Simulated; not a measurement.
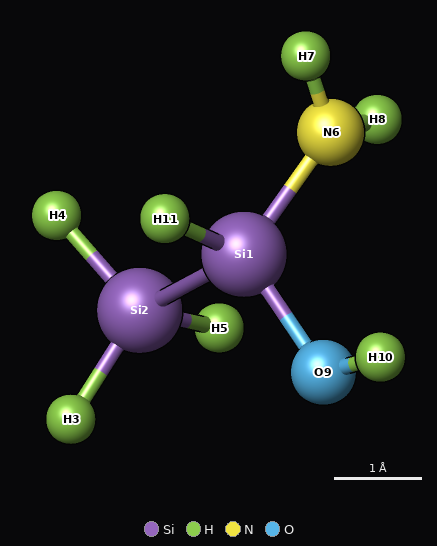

Figure 1. The structure as given in the input (ball-and-stick view, seen at a tilt; atoms are numbered from 1 in the order of the input).

**Si$_{2}$NH$_{7}$O: molecular dynamics (part 1 of 2)**

Si$_{2}$NH$_{7}$O, computed with RKS PBE-D4/6-31G*.

One setting was made poor on purpose. It belongs to a series of runs on one base structure; here: dynamics from the start. Figures and captions count atoms from 1; the log counts them from 0 in places.

Log
```
Engine: dft, aarch64-unknown-linux-gnu
Functional definition: PBE
  parameter kappa = 0.804
  parameter beta = 0.06672455060314922
  exchange = pbe_x(kappa = kappa, mu = beta*pi^2/3)
  correlation = pbe_c(beta = beta)
1043 factors; their error is unknown
mean field evaluation 1: about -19383.1039 eV, gradient 7.7e1 eV
mean field evaluation 2: about -19340.0718 eV, gradient 1.5e2 eV
mean field evaluation 4: about -19394.1773 eV, gradient 7.3e0 eV
mean field evaluation 8: about -19394.3186 eV, gradient 1.1e-1 eV
mean field evaluation 16: about -19394.2361 eV, gradient 1.1e-4 eV
mean field -19394.23613605 eV, -712.7250321145 hartree, gradient 1.5e-5 eV, S^2 0.000000; 0 other end points of the search recorded, 0 dependent functions left out
the calculation of the forces begins
reference -19394.23617558 eV, -712.7250335671 hartree; 25, 25 occupied and 57, 57 virtual orbitals, 1043 factors
md step     0: t =     0.00 fs  T =  1500.0 K  F+E_penalty+E_count = -19394.45847997 eV  E_kin = 1.745010 eV  conserved = -19392.71346998 eV  (27 SCF iters)
these checks for a lower state are left out or cut short: starts, cluster_reference, orbital_swaps, neighbouring_geometries, increment
1043 factors; their error is unknown
mean field -19393.13641411 eV, -712.6846180784 hartree, gradient 1.3e-5 eV, S^2 0.000000; 0 other end points of the search recorded, 0 dependent functions left out
[... from here on the field's lines of each further geometry are left out, up to the last ...]
md step     1: t =     2.50 fs  T =  1002.8 K  F+E_penalty+E_count = -19393.35972142 eV  E_kin = 1.166563 eV  conserved = -19392.19315891 eV  (29 SCF iters, 9 dispersion substeps)
md step     2: t =     5.00 fs  T =  1054.0 K  F+E_penalty+E_count = -19393.35598968 eV  E_kin = 1.226166 eV  conserved = -19392.12982333 eV  (36 SCF iters, 9 dispersion substeps)
md step     3: t =     7.50 fs  T =   966.1 K  F+E_penalty+E_count = -19393.13109057 eV  E_kin = 1.123857 eV  conserved = -19392.00723342 eV  (29 SCF iters, 9 dispersion substeps)
md step     4: t =    10.00 fs  T =   531.5 K  F+E_penalty+E_count = -19392.48090935 eV  E_kin = 0.618266 eV  conserved = -19391.86264296 eV  (35 SCF iters, 9 dispersion substeps)
md step     5: t =    12.50 fs  T =   794.1 K  F+E_penalty+E_count = -19393.06410838 eV  E_kin = 0.923829 eV  conserved = -19392.14027910 eV  (35 SCF iters, 9 dispersion substeps)
md step     6: t =    15.00 fs  T =  1072.4 K  F+E_penalty+E_count = -19392.77987030 eV  E_kin = 1.247566 eV  conserved = -19391.53230451 eV  (35 SCF iters, 9 dispersion substeps)
md step     7: t =    17.50 fs  T =  1436.1 K  F+E_penalty+E_count = -19391.95363514 eV  E_kin = 1.670661 eV  conserved = -19390.28297372 eV  (35 SCF iters, 9 dispersion substeps)
md step     8: t =    20.00 fs  T =   862.7 K  F+E_penalty+E_count = -19391.38984440 eV  E_kin = 1.003575 eV  conserved = -19390.38626919 eV  (30 SCF iters, 9 dispersion substeps)
md step     9: t =    22.50 fs  T =  1603.9 K  F+E_penalty+E_count = -19391.98857490 eV  E_kin = 1.865845 eV  conserved = -19390.12272964 eV  (36 SCF iters, 9 dispersion substeps)
md step    10: t =    25.00 fs  T =   806.4 K  F+E_penalty+E_count = -19392.30749736 eV  E_kin = 0.938136 eV  conserved = -19391.36936151 eV  (34 SCF iters, 9 dispersion substeps)
md step    11: t =    27.50 fs  T =   604.7 K  F+E_penalty+E_count = -19392.24063034 eV  E_kin = 0.703518 eV  conserved = -19391.53711260 eV  (36 SCF iters, 9 dispersion substeps)
md step    12: t =    30.00 fs  T =  1390.8 K  F+E_penalty+E_count = -19391.82461102 eV  E_kin = 1.617956 eV  conserved = -19390.20665480 eV  (35 SCF iters, 9 dispersion substeps)
md step    13: t =    32.50 fs  T =   847.5 K  F+E_penalty+E_count = -19391.37727598 eV  E_kin = 0.985875 eV  conserved = -19390.39140107 eV  (36 SCF iters, 9 dispersion substeps)
md step    14: t =    35.00 fs  T =  1790.7 K  F+E_penalty+E_count = -19392.16995557 eV  E_kin = 2.083156 eV  conserved = -19390.08679932 eV  (29 SCF iters, 9 dispersion substeps)
md step    15: t =    37.50 fs  T =  1266.7 K  F+E_penalty+E_count = -19392.17070601 eV  E_kin = 1.473597 eV  conserved = -19390.69710889 eV  (34 SCF iters, 11 dispersion substeps)
md step    16: t =    40.00 fs  T =  1046.4 K  F+E_penalty+E_count = -19392.26256713 eV  E_kin = 1.217357 eV  conserved = -19391.04520996 eV  (28 SCF iters, 11 dispersion substeps)
md step    17: t =    42.50 fs  T =   838.6 K  F+E_penalty+E_count = -19392.57569071 eV  E_kin = 0.975614 eV  conserved = -19391.60007697 eV  (36 SCF iters, 11 dispersion substeps)
md step    18: t =    45.00 fs  T =  1390.0 K  F+E_penalty+E_count = -19393.01155581 eV  E_kin = 1.617034 eV  conserved = -19391.39452216 eV  (36 SCF iters, 11 dispersion substeps)
md step    19: t =    47.50 fs  T =  2640.2 K  F+E_penalty+E_count = -19389.81318715 eV  E_kin = 3.071426 eV  conserved = -19386.74176124 eV  (36 SCF iters, 11 dispersion substeps)
md step    20: t =    50.00 fs  T =  7166.7 K  F+E_penalty+E_count = -19386.56395748 eV  E_kin = 8.337329 eV  conserved = -19378.22662885 eV  (64 SCF iters, 11 dispersion substeps)
md step    21: t =    52.50 fs  T =  6350.0 K  F+E_penalty+E_count = -19385.95014549 eV  E_kin = 7.387266 eV  conserved = -19378.56287905 eV  (40 SCF iters, 23 dispersion substeps)
md step    22: t =    55.00 fs  T =  6493.4 K  F+E_penalty+E_count = -19387.09062834 eV  E_kin = 7.553986 eV  conserved = -19379.53664221 eV  (41 SCF iters, 23 dispersion substeps)
md step    23: t =    57.50 fs  T = 31281.8 K  F+E_penalty+E_count = -19378.75385745 eV  E_kin = 36.391332 eV  conserved = -19342.36252505 eV  (41 SCF iters, 23 dispersion substeps)
md step    24: t =    60.00 fs  T = 123163.2 K  F+E_penalty+E_count = -19380.62447358 eV  E_kin = 143.280637 eV  conserved = -19237.34383701 eV  (83 SCF iters, 45 dispersion substeps)
md step    25: t =    62.50 fs  T = 122780.8 K  F+E_penalty+E_count = -19380.22312770 eV  E_kin = 142.835847 eV  conserved = -19237.38728051 eV  (61 SCF iters, 83 dispersion substeps)
md step    26: t =    65.00 fs  T = 122249.2 K  F+E_penalty+E_count = -19379.48826745 eV  E_kin = 142.217396 eV  conserved = -19237.27087184 eV  (59 SCF iters, 83 dispersion substeps)
md step    27: t =    67.50 fs  T = 122136.2 K  F+E_penalty+E_count = -19379.49564272 eV  E_kin = 142.085957 eV  conserved = -19237.40968543 eV  (441 SCF iters, 83 dispersion substeps)
md step    28: t =    70.00 fs  T = 122084.2 K  F+E_penalty+E_count = -19379.46471899 eV  E_kin = 142.025475 eV  conserved = -19237.43924391 eV  (69 SCF iters, 83 dispersion substeps)
md step    29: t =    72.50 fs  T = 122082.2 K  F+E_penalty+E_count = -19379.43325000 eV  E_kin = 142.023122 eV  conserved = -19237.41012785 eV  (45 SCF iters, 83 dispersion substeps)
md step    30: t =    75.00 fs  T = 122476.3 K  F+E_penalty+E_count = -19379.93558711 eV  E_kin = 142.481547 eV  conserved = -19237.45404002 eV  (45 SCF iters, 83 dispersion substeps)
md step    31: t =    77.50 fs  T = 122729.8 K  F+E_penalty+E_count = -19380.31944194 eV  E_kin = 142.776541 eV  conserved = -19237.54290070 eV  (44 SCF iters, 83 dispersion substeps)
md step    32: t =    80.00 fs  T = 122088.3 K  F+E_penalty+E_count = -19379.40943334 eV  E_kin = 142.030146 eV  conserved = -19237.37928753 eV  (52 SCF iters, 83 dispersion substeps)
md step    33: t =    82.50 fs  T = 121900.5 K  F+E_penalty+E_count = -19379.25465401 eV  E_kin = 141.811683 eV  conserved = -19237.44297088 eV  (54 SCF iters, 71 dispersion substeps)
md step    34: t =    85.00 fs  T = 121805.2 K  F+E_penalty+E_count = -19379.29702720 eV  E_kin = 141.700902 eV  conserved = -19237.59612556 eV  (51 SCF iters, 71 dispersion substeps)
md step    35: t =    87.50 fs  T = 122552.5 K  F+E_penalty+E_count = -19380.28869846 eV  E_kin = 142.570259 eV  conserved = -19237.71843929 eV  (45 SCF iters, 71 dispersion substeps)
md step    36: t =    90.00 fs  T = 122534.7 K  F+E_penalty+E_count = -19379.60736759 eV  E_kin = 142.549477 eV  conserved = -19237.05789026 eV  (51 SCF iters, 71 dispersion substeps)
md step    37: t =    92.50 fs  T = 121781.2 K  F+E_penalty+E_count = -19378.78170620 eV  E_kin = 141.672950 eV  conserved = -19237.10875664 eV  (47 SCF iters, 71 dispersion substeps)
md step    38: t =    95.00 fs  T = 121334.7 K  F+E_penalty+E_count = -19378.16312429 eV  E_kin = 141.153540 eV  conserved = -19237.00958408 eV  (45 SCF iters, 71 dispersion substeps)
md step    39: t =    97.50 fs  T = 121899.0 K  F+E_penalty+E_count = -19378.94189779 eV  E_kin = 141.809942 eV  conserved = -19237.13195587 eV  (45 SCF iters, 71 dispersion substeps)
the calculation of the forces begins
reference -19379.57489433 eV, -712.1862414190 hartree; 25, 25 occupied and 57, 57 virtual orbitals, 1043 factors
1043 factors; their error is unknown
mean field evaluation 512: about -19379.5748 eV, gradient 2.0e-4 eV
mean field evaluation 544: about -19379.0322 eV, gradient 5.8e0 eV
mean field -19379.57482520 eV, -712.1862388785 hartree, gradient 2.1e-5 eV, S^2 0.000000; 5 other end points of the search recorded, 0 dependent functions left out
the calculation of the forces begins
reference -19379.57489433 eV, -712.1862414190 hartree; 25, 25 occupied and 57, 57 virtual orbitals, 1043 factors
md step    40: t =   100.00 fs  T = 122286.9 K  F+E_penalty+E_count = -19379.74320431 eV  E_kin = 142.261212 eV  conserved = -19237.48199211 eV  (272 SCF iters, 71 dispersion substeps)
```

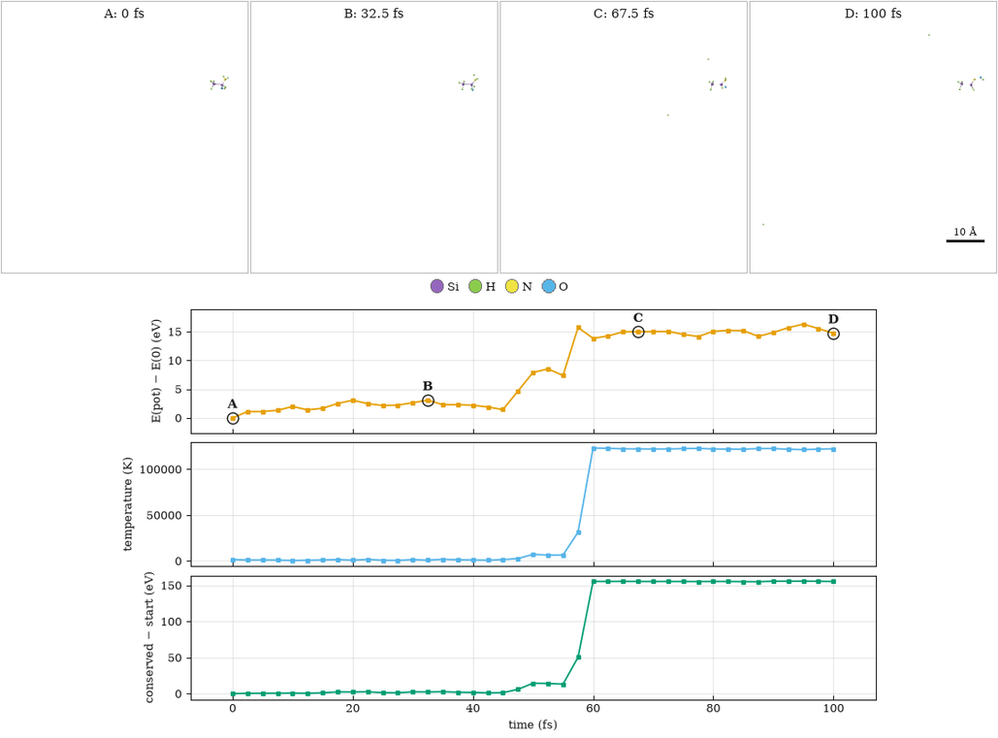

Figure 2. Frames of the molecular dynamics (ball-and-stick, seen at a tilt) above the curves, on which the letters mark them. The trajectory kept here has 41 frames over 100 fs. The temperature starts at 1500 K, ranges from 531 to 123163 K and averages 101389 K over the second half. The potential energy ends 14.715 eV above its first value. The conserved quantity stays within 160 eV. After an unweighted best fit of the last frame on the first, the root-mean-square displacement is 19.31 Å, and H10 has moved furthest (58.59 Å).

```
Total energy: -19379.74327344 eV, -712.1924292370 hartree
Atom 0 at    -0.432254    -0.087577    -0.276511 Å, force     0.569260     0.468063    -2.228756 eV/Å
Atom 1 at     0.093779     0.099474     2.238068 Å, force    -1.527485     2.586799    -0.691586 eV/Å
Atom 2 at    -1.262039     0.092730     2.997024 Å, force     0.537846    -0.099421    -0.645523 eV/Å
Atom 3 at     0.756684    -1.105339     2.619589 Å, force     0.988348    -0.971166     0.324605 eV/Å
Atom 4 at     0.682082     1.547251     2.668194 Å, force    -0.209277    -1.601300    -0.594615 eV/Å
Atom 5 at     0.890871     0.119009    -1.458275 Å, force    -0.028600    -0.634394    -0.611547 eV/Å
Atom 6 at     0.537913    -0.232663    -3.851921 Å, force    -2.551657    -0.292312    -0.624205 eV/Å
Atom 7 at    13.463383     8.215318     7.126162 Å, force    -0.000072    -0.000025     0.000050 eV/Å
Atom 8 at     1.221750    -0.092493    -3.212470 Å, force     1.584614     0.725175     4.237652 eV/Å
Atom 9 at   -30.900466     8.741286    59.370827 Å, force     0.000001    -0.000003     0.000000 eV/Å
Atom 10 at    -1.887634    -0.047874    -0.894110 Å, force     0.637021    -0.181415     0.833925 eV/Å
Dipole moment:    -0.105492    -0.594355    -1.305428 e Å
```

The PBE-D4/6-31G* dynamics run behind this (11 atoms in its input) took 2.7 min of wall time on one thread of Arm Neoverse V1, with a peak memory of 0.18 GiB. The command was `dft run input.yaml --threads 1 --pin off --max-ram 2048MiB --backend cpu --events-out ev --progress --plain --runs-dir out`. The host was shared, and the program was a development build.
